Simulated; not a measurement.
# SiO2: single-point calculation

The run: single-point calculation of SiO2 (3 atoms in the cell). Method and program: DFT r2SCAN, scalar-relativistic, plane waves, PAW, spin-polarised.

The structure was built on a prototype by a generator; it need not be a known phase. It belongs to a series of runs on one base structure; here: MoSi2 (C11b) type (I4/mmm, No. 139). Figures and captions count atoms from 1; the log counts them from 0 in places.

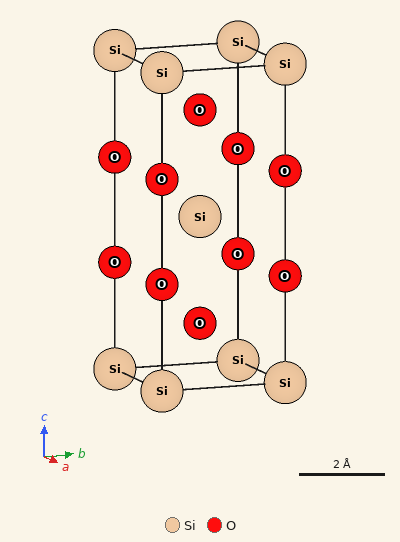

*The structure (ball-and-stick view of the cell 2 times as large as that of the calculation, set on its symmetry axes, seen slightly off an axis).*

The input
```yaml
crystal:
  lattice:
    - [-1.5597560892, 1.5597560892, 3.8262766562]
    - [1.5597560892, -1.5597560892, 3.8262766562]
    - [1.5597560892, 1.5597560892, -3.8262766562]
  atoms:
    - { symbol: Si, position: [0.0, 0.0, 0.0] }
    - { symbol: O, position: [0.665, 0.665, 0.0], spin: 1.0 }
    - { symbol: O, position: [0.335, 0.335, 0.0], spin: 1.0 }
basis:
  ecutwfc: 500
kpoints:
  mp_grid: { grid: [8, 8, 8] }
hamiltonian:
  xc: r2scan
scf:
  occupations: { method: gaussian, width: 0.1 }
  lower_state_search: "off"
output:
  forces: true
  stress: true
  eigenvalues: true
  populations: true
magnetization:
  spin_polarized: true
```

Machine: 1 thread of Intel Xeon (Sapphire Rapids), 32 GiB of memory available, shared host.

Launched with:
```bash
dft run input.yaml --threads 1 --pin off --max-ram 3072MiB --backend cpu --events-out ev --progress --plain --runs-dir out
```

Log
```
basis.fft_grid_basis auto: the FFT boxes are laid along the combinations [[1, 0, 1], [0, 1, 1], [0, 0, 1]] of the cell's own vectors, 3.120, 3.120 and 4.417 Å long. The dense box has 24×24×36 points. Along the cell's own vectors, as sized, it would have 36×36×36, 2.25 times as many. Of the 16 symmetry operations that the crystal satisfies within crystal.symmetry.tolerance (time reversal apart; of a slab, those that keep its plane) the dense box along the cell's own vectors carries 16, and the one as laid loses 12 of those. basis.fft_grid_basis: typed keeps the cell's own vectors: state it where this run's energies or levels are differenced outside the engine with another run's, or held beside a run that keeps those vectors.
Engine: dft, x86_64-unknown-linux-gnu
Pseudopotentials: kind: paw
Pseudopotential: Si, paw, valence charge 4, recommended cutoff 500 eV (meta_gga), Si.paw
Pseudopotential: O, paw, valence charge 6, recommended cutoff 500 eV (meta_gga), O.paw
Functional definition: r2SCAN
  parameter k0 = 0.174
  parameter k1 = 0.065
  parameter a1 = 4.9479
  exchange = r2scan_x(k0 = k0, k1 = k1, a1 = a1)
  correlation = r2scan_c
Crystal: 3 atoms, lattice volume = 37.235 Å³
Basis set: ecut = 500 eV, 925 PW (Γ), FFT grids on a1+a3, a2+a3, a3, exchange–correlation on 96×96×144 points (64 copies of the dense FFT grid, shifted against one another)
Bands: 13, of which v1, the nominal top of the filled ones, is band 8 counted from 1 (7 counted from 0)
Symmetry: 16 space group operations
Space group: I4/mmm (ITA 139), of the structure as read, at distance tolerance 3.3e-5 Å
Magnetic group: BNS 139.531 (UNI 1191), of the structure as read, at distance tolerance 3.3e-5 Å
k-points: 59 of 512
Non-local potential: Si, projectors of the file, l = 0: 2, l = 1: 2, l = 2: 2
Non-local potential: O, projectors of the file, l = 0: 2, l = 1: 2, l = 2: 1
PAW form: soft (Blöchl's): semilocal exchange-correlation on the pseudo side does not see the compensation charge
PAW frozen core: Si, regenerated for the run's functional (the file was generated under x = pbe(κ = 0.804, μ = 0.2195149727645171), c = pbe(β = 0.06672455060314922))
PAW frozen core: O, regenerated for the run's functional (the file was generated under x = pbe(κ = 0.804, μ = 0.2195149727645171), c = pbe(β = 0.06672455060314922))
PAW one-centre angular grid: Si, 302 points (default); XC on 160 Gauss nodes
PAW one-centre angular grid: O, 302 points (default); XC on 160 Gauss nodes
Initial density: superposition of atomic densities (chi_scale 0.1, normalization cell, long waves kept (reshape's long-wave potential 0.05 eV rms))
Starting moments: Σ|m| = 2 μB on 2 of 3 sites
Initial wavefunctions: pseudopotential atomic-orbital guess
Functional: x = r2scan, c = r2scan; τ floored in thin density (d = 2e-4 eV/Å³)
SCF iter   1: F=-1768.364285 eV  HF=-1768.833219 eV  |F-HF|=4.69e-1  |Δ(HF+E_count)|=         —  Δρ=2.61e-2 (↑1.51e-2 ↓2.61e-2)  dr2=8.62e-1  dr2_τ=2.43e-2  dr2_m=3.53e-2  M=1.720 μB ∫|m|=1.781 μB  β_m=0.30  ethr=3.10e-3  ⟨swp⟩=5.7  Hψ=9499  notcnv=0
preconditioner: auto → Kerker (q_TF=auto, 2.370 Å⁻¹)  [metal: Δε(μ)=0.007 eV  Ē_g=12.835 eV  σ=0.100 eV  W_gap=0.04  n_scr=10 (ndim 8)  ℏωp=24.3 eV  f_vac=0.000  D(μ)=2.81/eV (n_scr^D=32)]
spin=Collinear: Kerker preconditioning applied to the charge; magnetization (m = ρ↑ − ρ↓) channel mixes plain (no charge-response kernel on spin).
SCF iter   2: F=-1768.710089 eV  HF=-1768.812722 eV  |F-HF|=1.03e-1  |Δ(HF+E_count)|=   2.05e-2  Δρ=1.90e-2 (↑1.04e-2 ↓1.90e-2)  dr2=2.94e-1  dr2_τ=3.60e-3  dr2_m=2.79e-2  M=1.828 μB ∫|m|=1.899 μB  β_m=0.30  ethr=3.10e-3  ⟨swp⟩=2.0  Hψ=3447  notcnv=0  defer=46  κ⁻¹=1.0e0(r=1)
SCF iter   3: F=-1768.822427 eV  HF=-1768.802753 eV  |F-HF|=1.97e-2  |Δ(HF+E_count)|=   9.97e-3  Δρ=1.60e-2 (↑6.64e-3 ↓1.60e-2)  dr2=5.73e-2  dr2_τ=3.02e-3  dr2_m=3.22e-2  M=1.919 μB ∫|m|=2.002 μB  β_m=1.00  ethr=1.84e-3  ⟨swp⟩=2.0  Hψ=2462  notcnv=0  defer=48  κ⁻¹=2.0e-2(r=2)
SCF iter   4: F=-1768.853784 eV  HF=-1768.822289 eV  |F-HF|=3.15e-2  |Δ(HF+E_count)|=   1.95e-2  Δρ=6.26e-3 (↑4.94e-3 ↓6.26e-3)  dr2=2.00e-3  dr2_τ=8.46e-4  dr2_m=1.00e-2  M=1.981 μB ∫|m|=2.102 μB  β_m=1.00  ethr=3.58e-4  ⟨swp⟩=2.0  Hψ=4237  notcnv=0  defer=51  κ⁻¹=7.0e-4(r=3)
SCF iter   5: F=-1768.859281 eV  HF=-1768.831850 eV  |F-HF|=2.74e-2  |Δ(HF+E_count)|=   9.56e-3  Δρ=3.01e-3 (↑2.35e-3 ↓3.01e-3)  dr2=1.57e-3  dr2_τ=1.46e-4  dr2_m=1.65e-3  M=1.995 μB ∫|m|=2.137 μB  β_m=1.00  ethr=1.25e-5  ⟨swp⟩=2.0  Hψ=3115  notcnv=0  defer=51  κ⁻¹=2.4e-5(r=4)
SCF iter   6: F=-1768.861081 eV  HF=-1768.843098 eV  |F-HF|=1.80e-2  |Δ(HF+E_count)|=   1.12e-2  Δρ=1.44e-3 (↑9.59e-4 ↓1.44e-3)  dr2=1.06e-3  dr2_τ=2.34e-5  dr2_m=2.97e-4  M=1.997 μB ∫|m|=2.151 μB  β_m=1.20  ethr=9.83e-6  ⟨swp⟩=2.0  Hψ=2957  notcnv=0  defer=51
Mixer restart at iter 6: flushing history
spin-set hold released at iteration 6 (site moments contracting): the magnetisation degrees of freedom join the quasi-Newton model from the next iteration; the mixer history was flushed
SCF iter   7: F=-1768.862351 eV  HF=-1768.851061 eV  |F-HF|=1.13e-2  |Δ(HF+E_count)|=   7.96e-3  Δρ=9.76e-4 (↑6.33e-4 ↓9.76e-4)  dr2=5.95e-4  dr2_τ=1.18e-5  dr2_m=7.33e-5  M=1.998 μB ∫|m|=2.161 μB  β_m=1.20  ethr=6.60e-6  ⟨swp⟩=2.2  Hψ=2655  notcnv=0  defer=51  κ⁻¹=1.0e0(r=1)
SCF iter   8: F=-1768.863579 eV  HF=-1768.861173 eV  |F-HF|=2.41e-3  |Δ(HF+E_count)|=   1.01e-2  Δρ=4.74e-4 (↑4.37e-4 ↓4.74e-4)  dr2=1.70e-4  dr2_τ=1.55e-6  dr2_m=4.90e-6  M=1.999 μB ∫|m|=2.175 μB  β_m=1.20  ethr=3.72e-6  ⟨swp⟩=2.0  Hψ=3044  notcnv=0  defer=51  κ⁻¹=4.8e-2(r=2)
SCF iter   9: F=-1768.863820 eV  HF=-1768.863566 eV  |F-HF|=2.55e-4  |Δ(HF+E_count)|=   2.39e-3  Δρ=2.81e-4 (↑2.00e-4 ↓2.81e-4)  dr2=5.57e-5  dr2_τ=5.41e-7  dr2_m=2.79e-6  M=2.000 μB ∫|m|=2.182 μB  β_m=1.20  ethr=1.07e-6  ⟨swp⟩=2.0  Hψ=2917  notcnv=0  defer=51  κ⁻¹=1.1e-2(r=3)
SCF iter  10: F=-1768.863858 eV  HF=-1768.863856 eV  |F-HF|=1.56e-6  |Δ(HF+E_count)|=   2.90e-4  Δρ=1.32e-4 (↑9.61e-5 ↓1.32e-4)  dr2=1.46e-5  dr2_τ=1.60e-7  dr2_m=2.70e-7  M=2.000 μB ∫|m|=2.185 μB  β_m=1.20  ethr=3.48e-7  ⟨swp⟩=2.0  Hψ=2432  notcnv=0  defer=51  κ⁻¹=4.2e-3(r=4)
SCF iter  11: F=-1768.863860 eV  HF=-1768.863858 eV  |F-HF|=1.62e-6  |Δ(HF+E_count)|=   2.10e-6  Δρ=5.92e-5 (↑5.48e-5 ↓5.92e-5)  dr2=4.04e-6  dr2_τ=5.52e-8  dr2_m=3.96e-8  M=2.000 μB ∫|m|=2.185 μB  β_m=1.20  ethr=9.13e-8  ⟨swp⟩=2.6  Hψ=2327  notcnv=0  defer=51  κ⁻¹=3.0e-3(r=5)
SCF iter  12: F=-1768.863860 eV  HF=-1768.863857 eV  |F-HF|=3.60e-6  |Δ(HF+E_count)|=   1.50e-6  Δρ=3.11e-5 (↑2.33e-5 ↓3.11e-5)  dr2=4.65e-7  dr2_τ=1.32e-8  dr2_m=3.06e-8  M=2.000 μB ∫|m|=2.186 μB  β_m=1.20  ethr=2.53e-8  ⟨swp⟩=2.1  Hψ=2351  notcnv=0  defer=51  κ⁻¹=5.5e-4(r=6)
SCF iter  13: F=-1768.863861 eV  HF=-1768.863860 eV  |F-HF|=7.57e-7  |Δ(HF+E_count)|=   3.23e-6  Δρ=2.23e-5 (↑1.95e-5 ↓2.23e-5)  dr2=2.62e-7  dr2_τ=7.21e-9  dr2_m=1.94e-9  M=2.000 μB ∫|m|=2.185 μB  β_m=1.20  ethr=2.91e-9  ⟨swp⟩=2.0  Hψ=2426  notcnv=0  defer=51  κ⁻¹=6.7e-5(r=7)
iter 14 did not close the SCF: its close was put off for a magnetic moment that had not settled (scf_convergence_deferred on its scf_iter line)
SCF iter  14: F=-1768.863861 eV  HF=-1768.863861 eV  |F-HF|=3.81e-8  |Δ(HF+E_count)|=   8.52e-7  Δρ=6.95e-6 (↑6.95e-6 ↓5.52e-6)  dr2=2.47e-8  dr2_τ=1.04e-9  dr2_m=8.06e-9  M=2.000 μB ∫|m|=2.185 μB  β_m=1.20  ethr=6.25e-10  ⟨swp⟩=4.7  Hψ=6359  notcnv=0  κ⁻¹=1.2e-5(r=8)
SCF iter  15: F=-1768.863861 eV  HF=-1768.863861 eV  |F-HF|=6.12e-9  |Δ(HF+E_count)|=   5.40e-8  Δρ=2.60e-6 (↑2.44e-6 ↓2.60e-6)  dr2=5.56e-9  dr2_τ=1.61e-10  dr2_m=1.32e-10  M=2.000 μB ∫|m|=2.185 μB  ethr=1.55e-10  ⟨swp⟩=2.0  Hψ=4886  notcnv=0
SCF 1 converged in 15 iterations: F = -1768.863861 eV  dr2 = 5.56e-9
  greatest PAW one-centre occupation: 0.893 electrons in one spin orbital (limit 2), on the O atom at site 2 (counted from 0), in its partial waves of l = 0
```

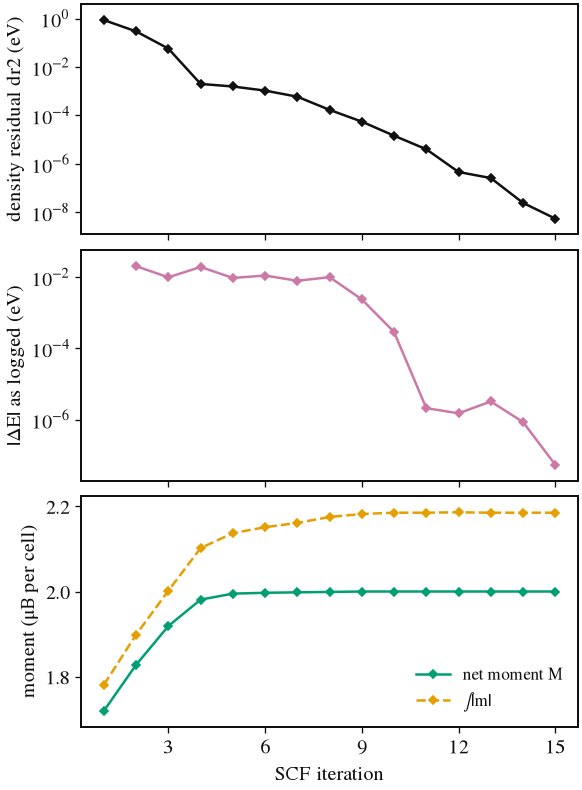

*Convergence of the self-consistent field: density residual dr2, size of the energy change and magnetic moment against the SCF iteration.*

The residual falls at every step. The net moment goes from 1.7 to 2.0 μB per cell.

```
this state was not tested for a lower state beside it, because the mixer in use, unlike msr1, does not test its closes by its own steps (another_mixer; see scf.mixing.algorithm and scf.lower_state_search)
SCF converged after 15 iterations
Magnetization: 1.9997 μB (8.9999 up, 7.0001 down)
Absolute magnetization: 2.1860 μB (∫|ρ↑−ρ↓|, with the PAW one-centre terms)
Spin contamination: 0.0530 ħ² per cell (⟨S²⟩ above its minimum at these occupations)
Per-site moments (μB) at R_I (Å): [(0.08703957211706609, 1.048433237657481), (0.9941389273619707, 1.04170381965045), (0.9941389273619707, 1.04170381965045)]
Free energy (F): -1768.863861 eV
Harris-Foulkes:  -1768.863861 eV  (|F-HF|=6.12e-9)
Internal energy: -1768.858815 eV  (E = F + TS)
E sigma→0 (E₀):  -1768.861338 eV
Entropy (-TS):   -0.005046 eV (-1.682 meV/atom)
Fermi energy:    4.789816 eV
--- Per-component energies (eV) ---
  E_band       = -33.494535
  E_kinetic    = 371.712894
  E_local      = -695.664475  (includes V_loc(G=0)·N_el)
  E_nonlocal   = 120.018264
  E_hartree    = 239.017877
  E_xc         = -191.183102
  E_vxc        = -252.682985  (∫ρ·V_xc dr)
  E_paw        = -834.953395  (= ΣΔE_a)
  E_vpaw       = -71.112848  (= ΣTr[D̂ρ^β])
  E_aug_tail   = 0.001873  (compensation charges beyond the density's cutoff)
  E_vtau       = 16.196942  (kinetic-family band-sum trace: ∫τ·v_τ [+ j·A + Jᵃ·Aᵃ] dr)
  E_ewald      = -777.668435
  E_core_change = -0.140315  (= ΣΔE_core)
  E_smearing   = -0.005046  (= −TS)
  E_closure    = 0.000000  (closes the sum)
  Σ components = -1768.863861   (vs F -1768.863861, Δ=0.00e0)
--- Forces (eV/Å), atoms counted from 1 ---
  atom   1  Si    -0.00000000     0.00000000     0.00000000
  atom   2  O      0.00000000     0.00000000    -1.92560882
  atom   3  O      0.00000000    -0.00000000     1.92560882
  max |Σ_I F_I| component: 4.44e-16 eV/Å
--- Stress (GPa, compression-positive) ---
      -17.981540       0.000000       0.000000
        0.000000     -17.981540      -0.000000
        0.000000       0.000000     -28.716948
  P = ⅓ Tr σ = -21.5600 GPa (-215.600 kbar)
--- Band table (eV; the first three rows and the last of 118) ---
  k-point 0 ↑: bands = ["-15.4502", "-13.2324", "-1.7628", "1.1404", "1.5478", "1.7361", "1.7361", "2.6361", "2.6361", "9.6313", "11.4949", "11.4949", "13.6042"]
  k-point 1 ↑: bands = ["-15.2718", "-13.2886", "-1.5726", "0.1417", "0.8662", "1.4799", "2.3530", "2.6596", "3.6120", "9.8561", "10.0854", "10.6145", "16.1334"]
  k-point 2 ↑: bands = ["-14.8214", "-13.4304", "-1.5737", "-0.1699", "0.7617", "0.9075", "1.6831", "3.2744", "3.6957", "8.9743", "9.4281", "10.3145", "18.3520"]
  k-point 58 ↓: bands = ["-12.8137", "-11.9888", "-2.4776", "2.6120", "2.6120", "4.5658", "5.3878", "5.3878", "6.9653", "8.8436", "12.6010", "12.6010", "12.8352"]
--- Löwdin populations: 3 sites ---
  site symbol       q [e]    m [muB]
     0     Si      3.0872    -0.0097
     1      O      6.4070     1.0169
     2      O      6.4070     1.0169
  spilling = 0.006177 (of n_electrons = 16.000000)
```

File populations.tsv
```
# site	symbol	l	j	q_up	q_dn
# orbitals = lowdin
# n_electrons = 16.000000
# spilling = 0.006177
0	Si	0_3S	-	0.949766	0.728226
0	Si	1_3P	-	0.589008	0.820203
1	O	0_2S	-	0.961709	0.957334
1	O	1_2P	-	2.750226	1.737712
2	O	0_2S	-	0.961709	0.957334
2	O	1_2P	-	2.750226	1.737712
```

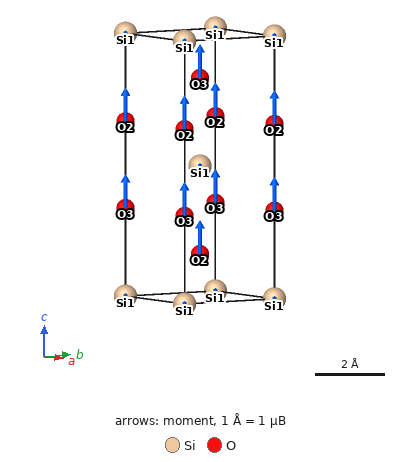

*Magnetic moments of the sites as blue arrows (ball-and-stick view of the cell 2 times as large as that of the calculation, set on its symmetry axes, seen at an oblique angle; atoms are numbered from 1 in the order of the input); small moments hardly show. The run is collinear, so the axis drawn is arbitrary.*

Site moments: O2, O3 (0.99 μB); Si1 (0.09 μB). They are counted near the atoms and needn't add up to the moment of the cell.

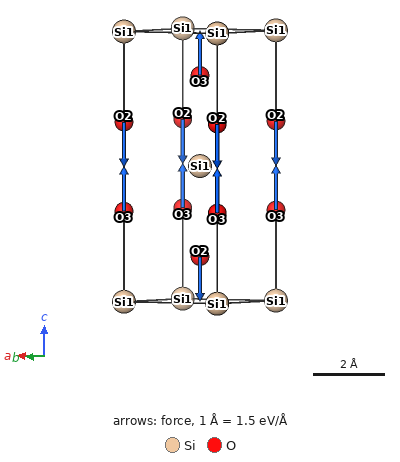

*Forces on the atoms as blue arrows (ball-and-stick view of the cell 2 times as large as that of the calculation, set on its symmetry axes, seen at an oblique angle; atoms are numbered from 1 in the order of the input).*

The largest act on O2, O3 (1.93 eV/Å). The geometry is not a stationary point of this energy.

Results in brief

```json
{"quantity": "outcome", "value": "converged"}
{"quantity": "space group (tolerance 0.01 Å)", "value": "I4/mmm (139)"}
{"quantity": "electrons treated", "value": "16"}
{"quantity": "free energy", "value": "−1768.8639 eV"}
{"quantity": "Fermi energy", "value": "4.790 eV"}
{"quantity": "gap on the k-point mesh", "value": "none (metallic)"}
{"quantity": "net moment of the cell", "value": "2.00 μB"}
{"quantity": "integrated absolute moment", "value": "2.19 μB"}
{"quantity": "pressure", "value": "−21.56 GPa"}
{"quantity": "largest force (length of the vector)", "value": "1.926 eV/Å"}
{"quantity": "wall time", "value": "12 s"}
{"quantity": "peak memory", "value": "0.49 GiB"}
```

Remarks

The electronic state found may not be the lowest one. The program warns: the state was not tested for a lower one. The cell is under a tension of 22 GPa at this level, so it is not at its equilibrium volume.
